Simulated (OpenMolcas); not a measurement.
**BSiH5O (SMILES OB[SiH3]) at CCSD(T)/cc-pVDZ (RICD fitting)**

What is the energy change on altering one bond length of BSiH5O at CCSD(T)/cc-pVDZ (RICD fitting)? 

Program for the calculation: OpenMolcas 26.06.

2 further runs of the same task are left out: 1 that didn't finish, 1 set aside as unsound or not needed.

## (1) The structure to begin with

The species is BSiH5O (8 atoms), meant as a singlet with charge 0. SMILES: `OB[SiH3]`. Geometry: relaxed at GFN2-xTB. This is one conformer, not always the lowest.

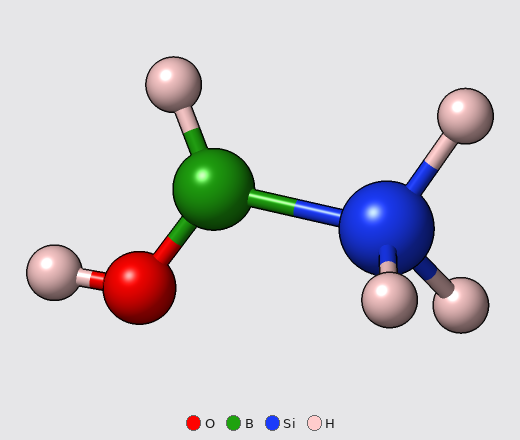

The structure, seen from a chosen angle (oxygen red, boron green, silicon blue, hydrogen pink).

## (2) The energy at CCSD(T)/cc-pVDZ (RICD fitting)

Contents of mol.xyz:

```xyz
8

O     -1.542120     0.468240    -0.735970
B     -0.222370     0.600970    -0.597350
Si     0.656630    -0.611600     0.686170
H     -2.007610     1.042480    -1.347500
H      0.352830     1.427390    -1.231120
H      0.187700    -0.440460     2.070560
H      2.117150    -0.448220     0.763910
H      0.457790    -2.038800     0.391300
```

Contents of test.input:

```
>>> EXPORT MOLCAS_PRINT=2

&GATEWAY
 Coord = mol.xyz
 Basis = cc-pVDZ
 Group = NoSym
 RICD
 aCD

&SEWARD

&SCF
 PrOrbitals = 1

&CHCC
 Frozen = 7

&CHT3
 Frozen = 7
```

Command:

```sh
$ export MOLCAS_MEM=1860
$ pymolcas test.input > test.log
```

Standard output:

```text
--- Start Module: gateway ---
[...]
--- Stop Module: gateway /rc=_RC_ALL_IS_WELL_ ---
[...]
      Basis functions           71
[...]
       Convergence after  10 Iterations
[...]
::    Total SCF energy                               -391.4151149362
[...]
      Total spin, S                                     0.0000000000
[...]
      Total electronic charge=   32.000000
      Total            charge=   -0.000000
[...]
      Dipole Moment (debye):
      Origin of the operator (angstrom)=   -0.1271   -0.0577    0.0250
                   X= -1.1293E+00               Y=  1.5626E+00               Z= -1.6531E+00           Total=  2.5396E+00
      Quadrupole Moment (debye*angstrom):
[...]
--- Start Module: chcc ---
[...]
--- Stop Module: chcc /rc=_RC_ALL_IS_WELL_ ---
[...]
--- Start Module: cht3 ---
[...]
--- Stop Module: cht3 /rc=_RC_ALL_IS_WELL_ ---
[...]
```

Run time: 19 s. Hardware: 1 thread of Intel Xeon Platinum 8259CL at 2.50GHz (Skylake/Cascade Lake), shared host; peak memory 0.25 GiB.

## (3) The distorted shape, same level

Contents of mol.xyz:

```xyz
8

O     -1.410176     0.481510    -0.722111
B     -0.222370     0.600970    -0.597350
Si     0.656630    -0.611600     0.686170
H     -1.875666     1.055750    -1.333641
H      0.352830     1.427390    -1.231120
H      0.187700    -0.440460     2.070560
H      2.117150    -0.448220     0.763910
H      0.457790    -2.038800     0.391300
```

Contents of test.inp:

```
* BH5OSi CCSD(T)
>>> EXPORT MOLCAS_PRINT=2

&GATEWAY
 Coord=mol.xyz
 Basis=cc-pVDZ
 Group=NoSym
 RICD
 aCD

&SEWARD

&SCF
 PrOrbitals=1

&CHCC
 Frozen=7

&CHT3
 Frozen=7
```

Command:

```sh
$ export MOLCAS_MEM=1860
$ pymolcas test.inp > test.log
```

Standard output:

```text
--- Start Module: gateway ---
[...]
--- Stop Module: gateway /rc=_RC_ALL_IS_WELL_ ---
[...]
      Basis functions           71
[...]
       Convergence after  10 Iterations
[...]
::    Total SCF energy                               -391.3901522307
[...]
      Total spin, S                                     0.0000000000
[...]
      Total electronic charge=   32.000000
      Total            charge=   -0.000000
[...]
      Dipole Moment (debye):
      Origin of the operator (angstrom)=   -0.0897   -0.0540    0.0289
                   X= -1.8423E+00               Y=  1.6109E+00               Z= -1.8383E+00           Total=  3.0608E+00
      Quadrupole Moment (debye*angstrom):
[...]
--- Start Module: chcc ---
[...]
--- Stop Module: chcc /rc=_RC_ALL_IS_WELL_ ---
[...]
--- Start Module: cht3 ---
[...]
--- Stop Module: cht3 /rc=_RC_ALL_IS_WELL_ ---
[...]
```

Run time: 19 s. Hardware: 1 thread of Intel Xeon Platinum 8259CL at 2.50GHz (Skylake/Cascade Lake), shared host; peak memory 0.25 GiB.

## (4) Outcome

At CCSD(T)/cc-pVDZ (RICD fitting), 7 core orbitals frozen:

| quantity | value |
| --- | --- |
| first shape: total energy | -391.84516 Eh |
| first shape: dipole moment (mean-field density) | 2.54 D |
| first shape: HOMO energy (Hartree–Fock orbitals) | -11.08 eV |
| first shape: LUMO energy (Hartree–Fock orbitals) | 2.57 eV |
| first shape: HOMO–LUMO gap (Hartree–Fock orbitals) | 13.65 eV |
| first shape: correlation energy (7 core orbitals frozen) | -430.0 mEh |
| first shape: (T) correction | -10.11 mEh |
| distorted shape: total energy | -391.81658 Eh |
| distorted shape: dipole moment (mean-field density) | 3.06 D |
| distorted shape: HOMO energy (Hartree–Fock orbitals) | -10.55 eV |
| distorted shape: LUMO energy (Hartree–Fock orbitals) | 3.06 eV |
| distorted shape: HOMO–LUMO gap (Hartree–Fock orbitals) | 13.61 eV |
| distorted shape: correlation energy (7 core orbitals frozen) | -426.4 mEh |
| distorted shape: (T) correction | -9.63 mEh |
| energy change with the O1–B2 bond shortened from 1.334 to 1.200 Å | 0.778 eV |

With the O1–B2 bond shortened from 1.334 to 1.200 Å the energy rises by 0.78 eV (17.9 kcal/mol). The first shape isn't relaxed at this level, so the change isn't measured from a minimum. The triples (first shape) make up 2.3 % of the correlation energy. The triples (distorted shape) make up 2.3 % of the correlation energy.
